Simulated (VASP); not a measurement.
# Mesh, vacuum, cutoff and functional for Na(111), part 6 of 6

How far does the level below the vacuum of Na(111) depend on the numerical settings, and how far on the functional?

VASP 6.6.1, plane waves and PAW; the level of theory is named at each step.

So far, highest filled level below the vacuum (eV): step 2 (the base run, PBE) 2.47; step 12 (a lower cutoff, ENCUT 280, PBE) 2.47; step 13 (another smearing width, SIGMA 0.02, PBE) 2.47; step 14 (another smearing width, SIGMA 0.4, PBE) 2.56; step 16 (another level, functional LDA, disp none) 2.59.

### 20. Another level, functional r2SCAN, disp none

This step: r2SCAN; plane waves and PAW (Na) (VASP 6.6.1).

INCAR reads:

```
SYSTEM = Na
PREC = Normal
ENCUT = 350
EDIFF = 1E-06
NELM = 120
ISMEAR = 1
SIGMA = 0.1
LREAL = .FALSE.
ALGO = Normal
METAGGA = R2SCAN
LASPH = .TRUE.
NBANDS = 16
LORBIT = 11
LWAVE = .FALSE.
LCHARG = .FALSE.
KPAR = 4
IDIPOL = 3
LDIPOL = .TRUE.
DIPOL = 0.5 0.5 0.5
LVHAR = .TRUE.
LVACPOTAV = .TRUE.
```

POSCAR reads:

```
Na
1.0
    5.9821233688      0.0000000000      0.0000000000
    2.9910616844      5.1806708060      0.0000000000
    0.0000000000      0.0000000000     30.2109581934
Na
11
Direct
    0.6666666667      0.6666666667      0.2979051489
    0.0000000000      0.0000000000      0.3383241191
    0.3333333333      0.3333333333      0.3787430894
    0.6666666667      0.6666666667      0.4191620596
    0.0000000000      0.0000000000      0.4595810298
    0.3333333333      0.3333333333      0.5000000000
    0.6666666667      0.6666666667      0.5404189702
    0.0000000000      0.0000000000      0.5808379404
    0.3333333333      0.3333333333      0.6212569106
    0.6666666667      0.6666666667      0.6616758809
    0.0000000000      0.0000000000      0.7020948511
```

KPOINTS reads:

```
Automatic mesh
0
Gamma
6 6 1
0 0 0
```

PAW data sets: Na (PBE family, release 64).

The run is started by

```sh
> mpirun -np 4 vasp_std
```

The log of the run:

```text
[banner, memory and clock lines left out]
running    4 mpi-ranks, on    1 nodes
[...]
[... a notice as in an earlier step ...]

 LDA part: xc-table for (None), standard interpolation
 POSCAR, INCAR and KPOINTS ok, starting setup
[...]
entering main loop
       N       E                     dE             d eps       ncg     rms          rms(c)
DAV:   1    -0.254498312782E+02   -0.25450E+02   -0.15270E+03   224   0.260E+02
DAV:   2    -0.378913108717E+02   -0.12441E+02   -0.11454E+02   328   0.387E+01
DAV:   3    -0.385190474278E+02   -0.62774E+00   -0.61857E+00   304   0.996E+00
DAV:   4    -0.385468566009E+02   -0.27809E-01   -0.27800E-01   376   0.205E+00
[...]
DAV:  20    -0.378363338965E+02   -0.78522E-05   -0.85622E-07   240   0.427E-03    0.182E-04
DAV:  21    -0.378363361790E+02   -0.22824E-05   -0.34221E-07   264   0.351E-03    0.255E-04
DAV:  22    -0.378363370092E+02   -0.83025E-06   -0.22614E-07   232   0.273E-03
 [... a notice as in an earlier step ...]

   1 F= -.37836337E+02 E0= -.37837476E+02  d E =0.341811E-02
```

Wall time 72 s (4 MPI ranks of Intel Xeon Platinum 8259CL at 2.50GHz (Skylake/Cascade Lake), shared host); peak memory 1.5 GiB.

OUTCAR, selected parts (step 20):

```text
  Total       -0.7888497     -0.7888497     -1.1795001      0.0000000      0.0000000      0.0000000
  in kB       -1.3498919     -1.3498919     -2.0183789      0.0000000      0.0000000      0.0000000
  external PRESSURE =      -1.5727209 kB  Pullay stress =       0.0000000 kB

 POSITION                                       TOTAL-FORCE (eV/Angst)
 -----------------------------------------------------------------------------------
      5.98212      3.45378      9.00000        -0.000000      0.000000      0.084312
      0.00000      0.00000     10.22110         0.000000      0.000000      0.084001
      2.99106      1.72689     11.44219         0.000000      0.000000     -0.069947
      5.98212      3.45378     12.66329         0.000000      0.000000     -0.036244
      0.00000      0.00000     13.88438        -0.000000      0.000000      0.001348
      2.99106      1.72689     15.10548        -0.000000      0.000000     -0.000000
      5.98212      3.45378     16.32657         0.000000      0.000000     -0.001348
      0.00000      0.00000     17.54767        -0.000000     -0.000000      0.036244
      2.99106      1.72689     18.76877        -0.000000     -0.000000      0.069947
      5.98212      3.45378     19.98986        -0.000000     -0.000000     -0.084001
      0.00000      0.00000     21.21096         0.000000      0.000000     -0.084312
 -----------------------------------------------------------------------------------
    total drift:                                0.000008      0.000005     -0.000443

  FREE ENERGIE OF THE ION-ELECTRON SYSTEM (eV)
  ---------------------------------------------------
  free  energy   TOTEN  =       -37.8363370092 eV

  energy  without entropy=      -37.8397551218  energy(sigma->0) =      -37.83747638

[... 2 parts as in an earlier step ...]

[... 1 further part left out ...]
[key lines of the parts left out:]
E-fermi :  -1.0289
```

Against the base run its depth below the vacuum changes by -0.03 eV.

### 21. The series together

Times are for 4 MPI ranks of Intel Xeon Platinum 8259CL at 2.50GHz (Skylake/Cascade Lake), shared host. The series side by side:

| no. | functional | highest filled level below the vacuum (eV) | time | memory (GiB) |
| --- | --- | --- | --- | --- |
| 1 | LDA | 2.589 | 20 s | 1.1 |
| 2 | PBEsol | 2.473 | 26 s | 1.3 |
| 3 | RPBE | 2.400 | 27 s | 1.3 |
| 4 | optB88-vdW | 2.625 | 4.4 min | 3.4 |
| 5 | r2SCAN | 2.438 | 72 s | 1.5 |

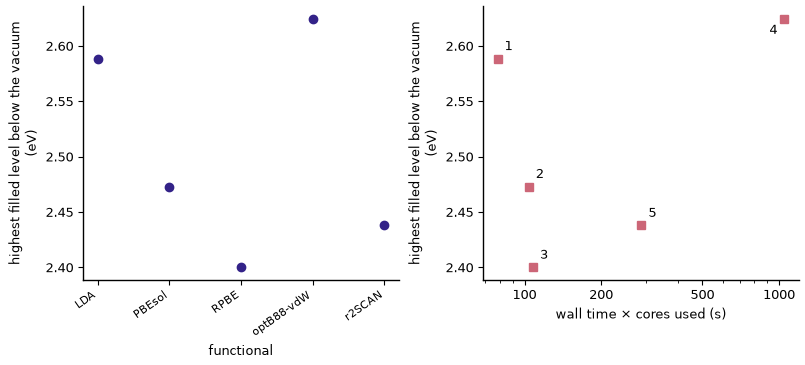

The series as plots; the last panel sets the first result against cost, with the runs numbered as in the table.

### 22. All runs together

This step: slab, study of settings, base PBE; plane waves and PAW (VASP 6.6.1).

Derived from the runs above.

This step gave:

```
highest filled level below the vacuum : 2.469 eV
```

Energies of other functionals are not comparable and are left out. All runs:

| change from the base run | level below the vacuum (eV) | shift (eV) | energy change (meV/atom) | core seconds |
| --- | --- | --- | --- | --- |
| base | 2.469 | 0 | 0 | 112 |
| mesh 3 x 3 | 2.705 | 0.236 | -2.2 | 42.4 |
| mesh 3 x 3 | 2.705 | 0.236 | -2.2 | 42.4 |
| mesh 9 x 9 | 2.565 | 0.096 | -1.9 | 140 |
| vacuum 5 A | - | - | -0.1 | 47.2 |
| vacuum 8 A | - | - | 0.8 | 56 |
| vacuum 24 A | 2.47 | 0.001 | 0 | 124 |
| cutoff 210 eV | 2.469 | 0 | 0 | 51.2 |
| cutoff 280 eV | 2.466 | -0.004 | 0 | 53.6 |
| smearing 0.02 eV | 2.467 | -0.002 | 0.5 | 104 |
| smearing 0.4 eV | 2.556 | 0.087 | 0.5 | 104 |
| LDA | 2.589 | 0.119 | - | 78.4 |
| PBEsol | 2.473 | 0.004 | - | 104 |
| RPBE | 2.4 | -0.069 | - | 108 |
| optB88-vdW | 2.625 | 0.155 | - | 1048 |
| r2SCAN | 2.438 | -0.031 | - | 288 |

### 23. Results

| Property | Result |
| --- | --- |
| highest filled level below the vacuum | 2.47 eV |

What this shows: The base run puts the highest filled level 2.47 eV below the vacuum at the upper face. Among the meshes tried the largest shift is 0.24 eV (mesh 3 x 3, at 0.38 times the cost). The vacuum widths shift it by about 0.01 eV or less. The lower cutoffs shift it by about 0.01 eV or less. Among the smearing widths the largest shift is 0.09 eV (smearing 0.4 eV, at 0.93 times the cost). With vacuum 5 A and vacuum 8 A no flat vacuum forms, so no level is given there, and the line on vacuum widths holds for the others alone. The densest mesh still moves the level by 0.10 eV, so the base mesh is converged no better than that. The functionals span 0.22 eV, from RPBE to optB88-vdW. The program warns that it found no field-free region at its default tolerance, also in runs whose level could not be checked against a flat part of the potential; that adds doubt to those levels. The thickness of the slab was not varied, and the small cell can't reconstruct. Costs come from a shared host, and the base run also writes a finer density of states, so small ratios mean little. All runs hold the atoms as cut and share one family of PAW data sets, so relaxation and each functional's own lattice are left out. LASPH is on in the runs with optB88-vdW and r2SCAN and off in those with LDA, PBE, PBEsol and RPBE, so these rows differ in more than the functional.

[Lines on the potential files, build, host, timing and source positions are cut from VASP's logs without a mark.]

[Logs are printed without paths, hosts, clocks, repeated set-up lines and the standing remarks that a program may print on its own settings, such as how far it seeks lower states.]

[Hosts, paths, dates, database ids (printed as entryN), source tags and the programs' standing remarks are cut or masked in the printed files.]

[Runs that stopped without an error message from VASP are left out.]

[In band tables of VASP the shares of atoms and orbitals are scaled to a sum of 1 inside the atoms' spheres.]
